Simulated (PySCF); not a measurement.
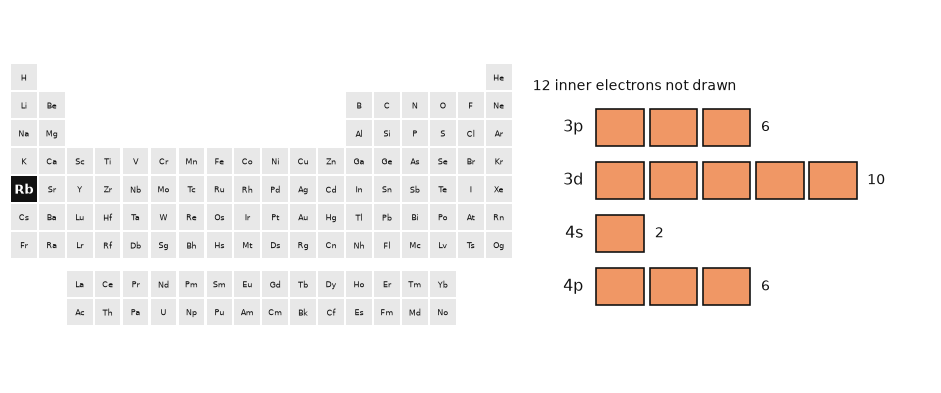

*Left, the place of rubidium in the periodic table; right, the outer shells of the nominal configuration: a box for each of the 2l + 1 orbitals, shaded by the share of the shell that is filled, with the electron count at the right.*

# Atomic calculation for Rb⁺

- system: Rb⁺, configuration 1s2 2s2 2p6 3s2 3p6 3d10 4s2 4p6, multiplicity 1.
- method: unrestricted PBE0, aug-cc-pVDZ-X2C, spin-free X2C-1e, Gaussian nucleus (PySCF)

The input:
```python
from pyscf import gto, scf, dft, mp, cc
import basis_set_exchange as bse
mol = gto.M(atom="Rb 0 0 0", charge=1, spin=0, symmetry="D2h",
            basis=gto.basis.parse(bse.get_basis("aug-cc-pVDZ-X2C", elements=["Rb"], fmt="nwchem", header=False)),
            nucmod="G")
mf = dft.UKS(mol, xc="PBE0").sfx2c1e()
mf.irrep_nelec = {'Ag': (6, 6), 'B1g': (1, 1), 'B2g': (1, 1), 'B3g': (1, 1), 'B1u': (3, 3), 'B2u': (3, 3), 'B3u': (3, 3)}
mf.kernel()
```

The script is an equivalent of what the driver set up; the driver started from orbitals of its own, so the log can be shorter than this script's would be, and it computed the properties (radii, ⟨L²⟩, response) afterwards. It also set what the script leaves out: ang = 14. It held the occupations shell by shell, which the script's counts by irreducible representation don't always enforce.

Hardware: 1 thread of Arm Neoverse N1, 40 GiB of memory available, shared host.

The run was one of a batch that the task file lists, launched with:
```bash
OMP_NUM_THREADS=1 python <driver script> TASK.json OUT
```

Output (extracts):
```
damping factor = 0
level_shift factor = 0
DIIS = <class 'pyscf.scf.diis.CDIIS'>
diis_start_cycle = 1
diis_space = 10
diis_damp = 0
SCF conv_tol = 1e-09
SCF conv_tol_grad = None
number electrons alpha = 18  beta = 18
XC functionals = PBE0
    C. Adamo and V. Barone.,  J. Chem. Phys. 110, 6158 (1999)
    M. Ernzerhof and G. E. Scuseria.,  J. Chem. Phys. 110, 5029 (1999)
cycle= 1 E= -2980.54948686543  delta_E= -0.000317  |g|= 0.000448  |ddm|= 0.0684
cycle= 2 E= -2980.54948701387  delta_E= -1.48e-07  |g|= 1.82e-05  |ddm|= 0.00195
cycle= 3 E= -2980.54948701415  delta_E= -2.8e-10  |g|= 5.92e-07  |ddm|= 9.69e-05
converged SCF energy = -2980.54948701415  <S^2> = -7.1054274e-15  2S+1 = 1
```

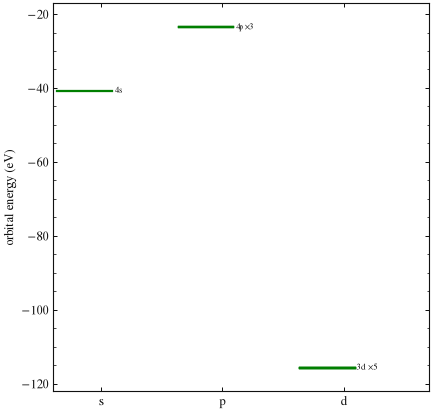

*Orbital energies of the mean field, from the top down to −115.7 eV, by angular momentum; ×n counts the orbitals under one label.*

The highest filled orbital is 4p at −23.6 eV, the lowest empty one s at −5.24 eV.

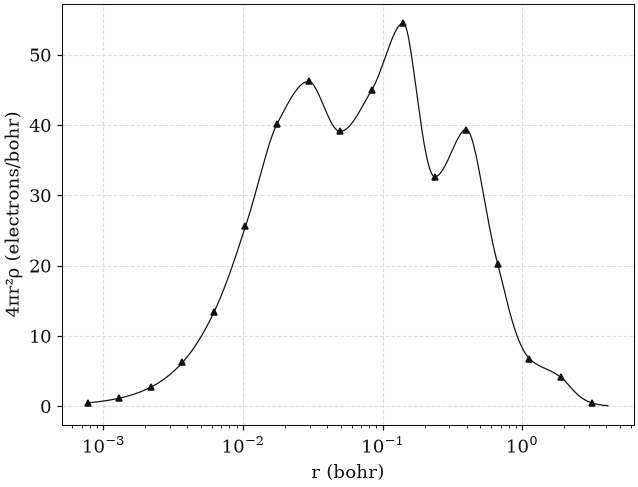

*Spherically averaged radial density 4πr²ρ of the mean field; markers are the stored points, which are sparse, and the line is a monotone interpolation between them.*

The largest stored value is 54.5 electrons/bohr at r = 0.14 bohr. Root-mean-square radii of the shells: 2s 0.193, 3s 0.545, 3p 0.559, 3d 0.578, 4s 1.57, 4p 1.85 bohr.

What the run reported:

- outcome: converged
- total energy: −2980.5495 hartree
- SCF iterations: 3

What is odd here:

The input is odd on purpose: angular grid far too coarse. The program ran to the end. The state is spherical (⟨L²⟩ = 0), so a coarse angular grid should matter little or not at all here. Radii and densities are those of the two-component orbitals, without the picture-change correction, so the innermost s shells come out slightly too small (about 1 % for 1s near Z = 40, more for heavier atoms).

Run time: the PySCF run behind this took 0.09 s of wall time on one thread of Arm Neoverse N1. The machine was shared, so the time is rough. Work shared with other runs, such as the integrals, isn't counted.
